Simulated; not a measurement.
Run report: InSiH$_{5}$Cl$_{2}$O, molecular dynamics (part 1 of 3)

The run: molecular dynamics of InSiH$_{5}$Cl$_{2}$O. Method and program: RKS B3LYP-D4/def2-SVP.

It belongs to a series of runs on one base structure; here: dynamics from the highest image of the converged band. Figures and captions count atoms from 1; the log counts them from 0 in places.

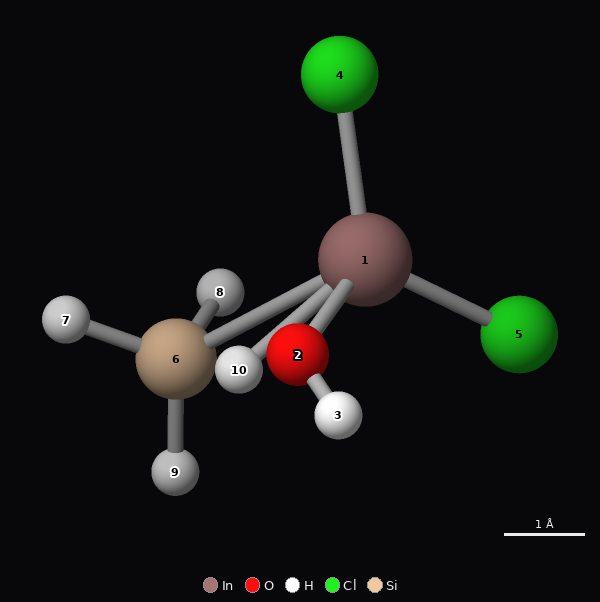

Fig. 1: The structure as given in the input (ball-and-stick view, seen at a tilt; atoms are numbered from 1 in the order of the input). Sticks mark near contacts.

## The input
```yaml
crystal:
  periodic: [false, false, false]
  atoms:
    - { symbol: In, position_ang: [0.151658, 0.187095, -0.058696] }
    - { symbol: O, position_ang: [-0.007386, -0.230787, 2.017352] }
    - { symbol: H, position_ang: [-0.863928, -0.534806, 2.364661] }
    - { symbol: Cl, position_ang: [2.143814, -0.498632, -1.087191] }
    - { symbol: Cl, position_ang: [-1.913592, 0.217029, -1.182638] }
    - { symbol: Si, position_ang: [0.54106, 2.765815, 1.272759] }
    - { symbol: H, position_ang: [1.827567, 3.126901, 1.93098] }
    - { symbol: H, position_ang: [0.671247, 3.111536, -0.183881] }
    - { symbol: H, position_ang: [-0.592687, 3.57569, 1.803926] }
    - { symbol: H, position_ang: [0.159448, 1.121659, 1.859327] }
basis:
  gaussian: { orbitals: def2-SVP }
hamiltonian:
  xc: b3lyp
  dispersion: d4
md:
  timestep: 0.5
  n_steps: 200
  ensemble: nve
  temperature: 100.0
  initial_velocities: maxwell_boltzmann
  seed: 2457
```

Run on 4 threads of AMD EPYC (Zen 5), 32 GiB of memory available, shared host.

Launched with:
```bash
dft run input.yaml --threads 4 --pin off --max-ram 5120MiB --backend cpu --events-out ev --progress --plain --runs-dir out
```

## Output
```
Engine: dft, x86_64-unknown-linux-gnu
Functional definition: B3LYP
  parameter a0 = 0.2
  parameter ax = 0.72
  parameter ac = 0.81
  exchange = (1 - a0 - ax)*slater_x + ax*b88_x + a0*exact_x
  correlation = (1 - ac)*vwn_rpa_c + ac*lyp_c
1290 factors; integrals over basis functions are off by at most 3.6e-4 eV
mean field evaluation 1: about -40211.7570 eV, gradient 5.6e1 eV
mean field evaluation 2: about -40175.6662 eV, gradient 1.4e2 eV
mean field evaluation 4: about -40217.6605 eV, gradient 9.8e0 eV
mean field evaluation 8: about -40217.9125 eV, gradient 4.6e-1 eV
mean field evaluation 16: about -40217.9131 eV, gradient 1.6e-5 eV
mean field -40217.91305116 eV, -1477.9810439494 hartree, gradient 1.6e-5 eV, S^2 0.000000; 0 other end points of the search recorded, 0 dependent functions left out
the calculation of the forces begins
reference -40217.91335819 eV, -1477.9810552328 hartree; 41, 41 occupied and 78, 78 virtual orbitals, 1290 factors
md step     0: t =     0.00 fs  T =   100.0 K  F+E_penalty+E_count = -40218.33971820 eV  E_kin = 0.103408 eV  conserved = -40218.23631020 eV  (27 SCF iters)
these checks for a lower state are left out or cut short: starts, cluster_reference, orbital_swaps, neighbouring_geometries, increment
1290 factors; integrals over basis functions are off by at most 3.6e-4 eV
mean field -40217.91224414 eV, -1477.9810142922 hartree, gradient 8.9e-6 eV, S^2 0.000000; 0 other end points of the search recorded, 0 dependent functions left out
the calculation of the forces begins
reference -40217.91255131 eV, -1477.9810255804 hartree; 41, 41 occupied and 78, 78 virtual orbitals, 1290 factors
md step     1: t =     0.50 fs  T =    99.2 K  F+E_penalty+E_count = -40218.33891441 eV  E_kin = 0.102629 eV  conserved = -40218.23628495 eV  (25 SCF iters)
[... from here on the SCF iterations and repeated set-up lines of each step are left out, up to the last step ...]
md step     2: t =     1.00 fs  T =    97.4 K  F+E_penalty+E_count = -40218.33697863 eV  E_kin = 0.100754 eV  conserved = -40218.23622467 eV  (25 SCF iters)
md step     3: t =     1.50 fs  T =    95.4 K  F+E_penalty+E_count = -40218.33484420 eV  E_kin = 0.098691 eV  conserved = -40218.23615287 eV  (25 SCF iters)
md step     4: t =     2.00 fs  T =    94.3 K  F+E_penalty+E_count = -40218.33363450 eV  E_kin = 0.097542 eV  conserved = -40218.23609299 eV  (25 SCF iters)
md step     5: t =     2.50 fs  T =    95.0 K  F+E_penalty+E_count = -40218.33429871 eV  E_kin = 0.098241 eV  conserved = -40218.23605817 eV  (25 SCF iters)
md step     6: t =     3.00 fs  T =    98.0 K  F+E_penalty+E_count = -40218.33738723 eV  E_kin = 0.101337 eV  conserved = -40218.23605063 eV  (29 SCF iters)
md step     7: t =     3.50 fs  T =   103.4 K  F+E_penalty+E_count = -40218.34302519 eV  E_kin = 0.106967 eV  conserved = -40218.23605864 eV  (29 SCF iters)
md step     8: t =     4.00 fs  T =   111.3 K  F+E_penalty+E_count = -40218.35110179 eV  E_kin = 0.115042 eV  conserved = -40218.23605988 eV  (29 SCF iters)
md step     9: t =     4.50 fs  T =   121.5 K  F+E_penalty+E_count = -40218.36162062 eV  E_kin = 0.125591 eV  conserved = -40218.23602969 eV  (28 SCF iters)
md step    10: t =     5.00 fs  T =   134.6 K  F+E_penalty+E_count = -40218.37508984 eV  E_kin = 0.139139 eV  conserved = -40218.23595058 eV  (28 SCF iters)
md step    11: t =     5.50 fs  T =   151.8 K  F+E_penalty+E_count = -40218.39278699 eV  E_kin = 0.156961 eV  conserved = -40218.23582571 eV  (28 SCF iters)
md step    12: t =     6.00 fs  T =   175.1 K  F+E_penalty+E_count = -40218.41672080 eV  E_kin = 0.181038 eV  conserved = -40218.23568232 eV  (28 SCF iters)
md step    13: t =     6.50 fs  T =   206.6 K  F+E_penalty+E_count = -40218.44922082 eV  E_kin = 0.213652 eV  conserved = -40218.23556908 eV  (28 SCF iters)
md step    14: t =     7.00 fs  T =   248.2 K  F+E_penalty+E_count = -40218.49221860 eV  E_kin = 0.256668 eV  conserved = -40218.23555040 eV  (28 SCF iters)
md step    15: t =     7.50 fs  T =   300.4 K  F+E_penalty+E_count = -40218.54633779 eV  E_kin = 0.310633 eV  conserved = -40218.23570527 eV  (28 SCF iters, 3 dispersion substeps)
md step    16: t =     8.00 fs  T =   361.3 K  F+E_penalty+E_count = -40218.60978294 eV  E_kin = 0.373635 eV  conserved = -40218.23614763 eV  (28 SCF iters, 3 dispersion substeps)
md step    17: t =     8.50 fs  T =   425.3 K  F+E_penalty+E_count = -40218.67682715 eV  E_kin = 0.439796 eV  conserved = -40218.23703096 eV  (29 SCF iters, 3 dispersion substeps)
md step    18: t =     9.00 fs  T =   481.1 K  F+E_penalty+E_count = -40218.73595446 eV  E_kin = 0.497501 eV  conserved = -40218.23845379 eV  (28 SCF iters, 3 dispersion substeps)
md step    19: t =     9.50 fs  T =   511.6 K  F+E_penalty+E_count = -40218.76922738 eV  E_kin = 0.529080 eV  conserved = -40218.24014693 eV  (26 SCF iters, 3 dispersion substeps)
md step    20: t =    10.00 fs  T =   499.3 K  F+E_penalty+E_count = -40218.75737881 eV  E_kin = 0.516353 eV  conserved = -40218.24102612 eV  (27 SCF iters, 3 dispersion substeps)
md step    21: t =    10.50 fs  T =   441.7 K  F+E_penalty+E_count = -40218.69611646 eV  E_kin = 0.456719 eV  conserved = -40218.23939702 eV  (27 SCF iters, 3 dispersion substeps)
md step    22: t =    11.00 fs  T =   370.4 K  F+E_penalty+E_count = -40218.61819267 eV  E_kin = 0.383069 eV  conserved = -40218.23512365 eV  (27 SCF iters, 3 dispersion substeps)
md step    23: t =    11.50 fs  T =   346.4 K  F+E_penalty+E_count = -40218.59013520 eV  E_kin = 0.358196 eV  conserved = -40218.23193966 eV  (27 SCF iters, 3 dispersion substeps)
md step    24: t =    12.00 fs  T =   410.1 K  F+E_penalty+E_count = -40218.65788243 eV  E_kin = 0.424074 eV  conserved = -40218.23380816 eV  (27 SCF iters, 3 dispersion substeps)
md step    25: t =    12.50 fs  T =   537.1 K  F+E_penalty+E_count = -40218.79414834 eV  E_kin = 0.555377 eV  conserved = -40218.23877166 eV  (27 SCF iters, 3 dispersion substeps)
md step    26: t =    13.00 fs  T =   660.2 K  F+E_penalty+E_count = -40218.92476384 eV  E_kin = 0.682739 eV  conserved = -40218.24202515 eV  (26 SCF iters, 3 dispersion substeps)
md step    27: t =    13.50 fs  T =   728.8 K  F+E_penalty+E_count = -40218.99573847 eV  E_kin = 0.753665 eV  conserved = -40218.24207344 eV  (27 SCF iters, 3 dispersion substeps)
md step    28: t =    14.00 fs  T =   733.8 K  F+E_penalty+E_count = -40218.99915133 eV  E_kin = 0.758822 eV  conserved = -40218.24032935 eV  (27 SCF iters, 3 dispersion substeps)
md step    29: t =    14.50 fs  T =   694.3 K  F+E_penalty+E_count = -40218.95633036 eV  E_kin = 0.717999 eV  conserved = -40218.23833151 eV  (26 SCF iters, 3 dispersion substeps)
md step    30: t =    15.00 fs  T =   636.9 K  F+E_penalty+E_count = -40218.89539329 eV  E_kin = 0.658622 eV  conserved = -40218.23677114 eV  (27 SCF iters, 3 dispersion substeps)
md step    31: t =    15.50 fs  T =   584.0 K  F+E_penalty+E_count = -40218.83967722 eV  E_kin = 0.603930 eV  conserved = -40218.23574748 eV  (27 SCF iters, 3 dispersion substeps)
md step    32: t =    16.00 fs  T =   551.2 K  F+E_penalty+E_count = -40218.80511052 eV  E_kin = 0.569970 eV  conserved = -40218.23514021 eV  (27 SCF iters, 3 dispersion substeps)
md step    33: t =    16.50 fs  T =   547.9 K  F+E_penalty+E_count = -40218.80137210 eV  E_kin = 0.566555 eV  conserved = -40218.23481745 eV  (28 SCF iters, 3 dispersion substeps)
md step    34: t =    17.00 fs  T =   579.2 K  F+E_penalty+E_count = -40218.83364962 eV  E_kin = 0.598928 eV  conserved = -40218.23472152 eV  (28 SCF iters, 3 dispersion substeps)
md step    35: t =    17.50 fs  T =   646.5 K  F+E_penalty+E_count = -40218.90345096 eV  E_kin = 0.668532 eV  conserved = -40218.23491935 eV  (28 SCF iters, 3 dispersion substeps)
md step    36: t =    18.00 fs  T =   746.6 K  F+E_penalty+E_count = -40219.00762348 eV  E_kin = 0.772010 eV  conserved = -40218.23561313 eV  (28 SCF iters, 3 dispersion substeps)
md step    37: t =    18.50 fs  T =   868.7 K  F+E_penalty+E_count = -40219.13542230 eV  E_kin = 0.898314 eV  conserved = -40218.23710802 eV  (28 SCF iters, 3 dispersion substeps)
md step    38: t =    19.00 fs  T =   991.0 K  F+E_penalty+E_count = -40219.26444821 eV  E_kin = 1.024814 eV  conserved = -40218.23963457 eV  (28 SCF iters, 3 dispersion substeps)
md step    39: t =    19.50 fs  T =  1078.9 K  F+E_penalty+E_count = -40219.35855535 eV  E_kin = 1.115716 eV  conserved = -40218.24283900 eV  (25 SCF iters, 3 dispersion substeps)
md step    40: t =    20.00 fs  T =  1093.4 K  F+E_penalty+E_count = -40219.37558857 eV  E_kin = 1.130688 eV  conserved = -40218.24490037 eV  (28 SCF iters, 3 dispersion substeps)
md step    41: t =    20.50 fs  T =  1019.2 K  F+E_penalty+E_count = -40219.29648928 eV  E_kin = 1.053974 eV  conserved = -40218.24251496 eV  (28 SCF iters, 3 dispersion substeps)
md step    42: t =    21.00 fs  T =   904.4 K  F+E_penalty+E_count = -40219.17017126 eV  E_kin = 0.935206 eV  conserved = -40218.23496493 eV  (28 SCF iters, 3 dispersion substeps)
md step    43: t =    21.50 fs  T =   854.2 K  F+E_penalty+E_count = -40219.11294792 eV  E_kin = 0.883354 eV  conserved = -40218.22959418 eV  (26 SCF iters, 3 dispersion substeps)
md step    44: t =    22.00 fs  T =   935.8 K  F+E_penalty+E_count = -40219.20142620 eV  E_kin = 0.967682 eV  conserved = -40218.23374397 eV  (26 SCF iters, 3 dispersion substeps)
md step    45: t =    22.50 fs  T =  1097.0 K  F+E_penalty+E_count = -40219.37625475 eV  E_kin = 1.134369 eV  conserved = -40218.24188546 eV  (28 SCF iters, 3 dispersion substeps)
md step    46: t =    23.00 fs  T =  1227.4 K  F+E_penalty+E_count = -40219.51463861 eV  E_kin = 1.269234 eV  conserved = -40218.24540511 eV  (27 SCF iters, 3 dispersion substeps)
md step    47: t =    23.50 fs  T =  1265.4 K  F+E_penalty+E_count = -40219.55231941 eV  E_kin = 1.308557 eV  conserved = -40218.24376228 eV  (28 SCF iters, 3 dispersion substeps)
md step    48: t =    24.00 fs  T =  1220.3 K  F+E_penalty+E_count = -40219.50226867 eV  E_kin = 1.261919 eV  conserved = -40218.24035005 eV  (28 SCF iters, 3 dispersion substeps)
md step    49: t =    24.50 fs  T =  1134.0 K  F+E_penalty+E_count = -40219.41004229 eV  E_kin = 1.172598 eV  conserved = -40218.23744385 eV  (28 SCF iters, 3 dispersion substeps)
md step    50: t =    25.00 fs  T =  1046.9 K  F+E_penalty+E_count = -40219.31826717 eV  E_kin = 1.082628 eV  conserved = -40218.23563887 eV  (27 SCF iters, 3 dispersion substeps)
md step    51: t =    25.50 fs  T =   986.5 K  F+E_penalty+E_count = -40219.25490232 eV  E_kin = 1.020159 eV  conserved = -40218.23474318 eV  (28 SCF iters, 3 dispersion substeps)
md step    52: t =    26.00 fs  T =   967.0 K  F+E_penalty+E_count = -40219.23439657 eV  E_kin = 0.999960 eV  conserved = -40218.23443640 eV  (27 SCF iters, 3 dispersion substeps)
md step    53: t =    26.50 fs  T =   993.4 K  F+E_penalty+E_count = -40219.26181521 eV  E_kin = 1.027256 eV  conserved = -40218.23455958 eV  (28 SCF iters, 3 dispersion substeps)
md step    54: t =    27.00 fs  T =  1063.7 K  F+E_penalty+E_count = -40219.33510050 eV  E_kin = 1.099917 eV  conserved = -40218.23518358 eV  (28 SCF iters, 3 dispersion substeps)
md step    55: t =    27.50 fs  T =  1167.8 K  F+E_penalty+E_count = -40219.44411875 eV  E_kin = 1.207562 eV  conserved = -40218.23655713 eV  (27 SCF iters, 3 dispersion substeps)
md step    56: t =    28.00 fs  T =  1284.6 K  F+E_penalty+E_count = -40219.56735270 eV  E_kin = 1.328422 eV  conserved = -40218.23893115 eV  (28 SCF iters, 3 dispersion substeps)
md step    57: t =    28.50 fs  T =  1380.1 K  F+E_penalty+E_count = -40219.66929153 eV  E_kin = 1.427175 eV  conserved = -40218.24211701 eV  (27 SCF iters, 3 dispersion substeps)
md step    58: t =    29.00 fs  T =  1412.7 K  F+E_penalty+E_count = -40219.70547471 eV  E_kin = 1.460795 eV  conserved = -40218.24467949 eV  (26 SCF iters, 3 dispersion substeps)
md step    59: t =    29.50 fs  T =  1356.4 K  F+E_penalty+E_count = -40219.64624815 eV  E_kin = 1.402663 eV  conserved = -40218.24358516 eV  (26 SCF iters, 3 dispersion substeps)
md step    60: t =    30.00 fs  T =  1240.1 K  F+E_penalty+E_count = -40219.51952975 eV  E_kin = 1.282342 eV  conserved = -40218.23718767 eV  (26 SCF iters, 3 dispersion substeps)
md step    61: t =    30.50 fs  T =  1155.1 K  F+E_penalty+E_count = -40219.42538318 eV  E_kin = 1.194426 eV  conserved = -40218.23095716 eV  (26 SCF iters, 3 dispersion substeps)
md step    62: t =    31.00 fs  T =  1180.1 K  F+E_penalty+E_count = -40219.45332717 eV  E_kin = 1.220353 eV  conserved = -40218.23297385 eV  (26 SCF iters, 3 dispersion substeps)
md step    63: t =    31.50 fs  T =  1290.9 K  F+E_penalty+E_count = -40219.57527285 eV  E_kin = 1.334898 eV  conserved = -40218.24037477 eV  (26 SCF iters, 3 dispersion substeps)
md step    64: t =    32.00 fs  T =  1390.7 K  F+E_penalty+E_count = -40219.68257690 eV  E_kin = 1.438063 eV  conserved = -40218.24451345 eV  (27 SCF iters, 3 dispersion substeps)
md step    65: t =    32.50 fs  T =  1413.1 K  F+E_penalty+E_count = -40219.70480191 eV  E_kin = 1.461241 eV  conserved = -40218.24356080 eV  (26 SCF iters, 3 dispersion substeps)
md step    66: t =    33.00 fs  T =  1358.2 K  F+E_penalty+E_count = -40219.64509049 eV  E_kin = 1.404513 eV  conserved = -40218.24057756 eV  (27 SCF iters, 3 dispersion substeps)
md step    67: t =    33.50 fs  T =  1261.1 K  F+E_penalty+E_count = -40219.54198621 eV  E_kin = 1.304030 eV  conserved = -40218.23795577 eV  (26 SCF iters, 3 dispersion substeps)
md step    68: t =    34.00 fs  T =  1157.6 K  F+E_penalty+E_count = -40219.43332322 eV  E_kin = 1.197036 eV  conserved = -40218.23628703 eV  (27 SCF iters, 3 dispersion substeps)
md step    69: t =    34.50 fs  T =  1072.8 K  F+E_penalty+E_count = -40219.34467066 eV  E_kin = 1.109343 eV  conserved = -40218.23532794 eV  (26 SCF iters, 3 dispersion substeps)
md step    70: t =    35.00 fs  T =  1021.6 K  F+E_penalty+E_count = -40219.29121228 eV  E_kin = 1.056417 eV  conserved = -40218.23479530 eV  (26 SCF iters, 3 dispersion substeps)
md step    71: t =    35.50 fs  T =  1012.2 K  F+E_penalty+E_count = -40219.28132518 eV  E_kin = 1.046693 eV  conserved = -40218.23463223 eV  (27 SCF iters, 3 dispersion substeps)
md step    72: t =    36.00 fs  T =  1046.6 K  F+E_penalty+E_count = -40219.31730120 eV  E_kin = 1.082309 eV  conserved = -40218.23499204 eV  (27 SCF iters, 3 dispersion substeps)
md step    73: t =    36.50 fs  T =  1118.8 K  F+E_penalty+E_count = -40219.39307066 eV  E_kin = 1.156916 eV  conserved = -40218.23615474 eV  (27 SCF iters, 3 dispersion substeps)
md step    74: t =    37.00 fs  T =  1210.6 K  F+E_penalty+E_count = -40219.49028797 eV  E_kin = 1.251901 eV  conserved = -40218.23838728 eV  (27 SCF iters, 3 dispersion substeps)
md step    75: t =    37.50 fs  T =  1289.8 K  F+E_penalty+E_count = -40219.57532380 eV  E_kin = 1.333733 eV  conserved = -40218.24159109 eV  (27 SCF iters, 3 dispersion substeps)
md step    76: t =    38.00 fs  T =  1313.6 K  F+E_penalty+E_count = -40219.60294819 eV  E_kin = 1.358398 eV  conserved = -40218.24455041 eV  (26 SCF iters, 3 dispersion substeps)
md step    77: t =    38.50 fs  T =  1250.4 K  F+E_penalty+E_count = -40219.53732750 eV  E_kin = 1.292996 eV  conserved = -40218.24433160 eV  (26 SCF iters, 3 dispersion substeps)
md step    78: t =    39.00 fs  T =  1118.2 K  F+E_penalty+E_count = -40219.39485381 eV  E_kin = 1.156347 eV  conserved = -40218.23850723 eV  (26 SCF iters, 3 dispersion substeps)
md step    79: t =    39.50 fs  T =  1005.2 K  F+E_penalty+E_count = -40219.27066915 eV  E_kin = 1.039408 eV  conserved = -40218.23126143 eV  (26 SCF iters, 3 dispersion substeps)
md step    80: t =    40.00 fs  T =  1004.8 K  F+E_penalty+E_count = -40219.27073929 eV  E_kin = 1.039043 eV  conserved = -40218.23169637 eV  (25 SCF iters, 3 dispersion substeps)
md step    81: t =    40.50 fs  T =  1111.8 K  F+E_penalty+E_count = -40219.38892692 eV  E_kin = 1.149733 eV  conserved = -40218.23919425 eV  (26 SCF iters, 3 dispersion substeps)
md step    82: t =    41.00 fs  T =  1228.8 K  F+E_penalty+E_count = -40219.51522276 eV  E_kin = 1.270727 eV  conserved = -40218.24449572 eV  (26 SCF iters, 3 dispersion substeps)
md step    83: t =    41.50 fs  T =  1274.0 K  F+E_penalty+E_count = -40219.56164452 eV  E_kin = 1.317398 eV  conserved = -40218.24424649 eV  (26 SCF iters, 3 dispersion substeps)
md step    84: t =    42.00 fs  T =  1235.6 K  F+E_penalty+E_count = -40219.51901464 eV  E_kin = 1.277695 eV  conserved = -40218.24131945 eV  (26 SCF iters, 3 dispersion substeps)
md step    85: t =    42.50 fs  T =  1145.8 K  F+E_penalty+E_count = -40219.42335097 eV  E_kin = 1.184855 eV  conserved = -40218.23849581 eV  (27 SCF iters, 3 dispersion substeps)
md step    86: t =    43.00 fs  T =  1042.6 K  F+E_penalty+E_count = -40219.31473103 eV  E_kin = 1.078134 eV  conserved = -40218.23659745 eV  (27 SCF iters, 3 dispersion substeps)
```

The B3LYP-D4/def2-SVP dynamics run behind this (10 atoms in its input) needed 3.3 min of wall time on 4 threads of AMD EPYC 9R45 (Zen 5). The machine was shared with other jobs. The program was a development build.
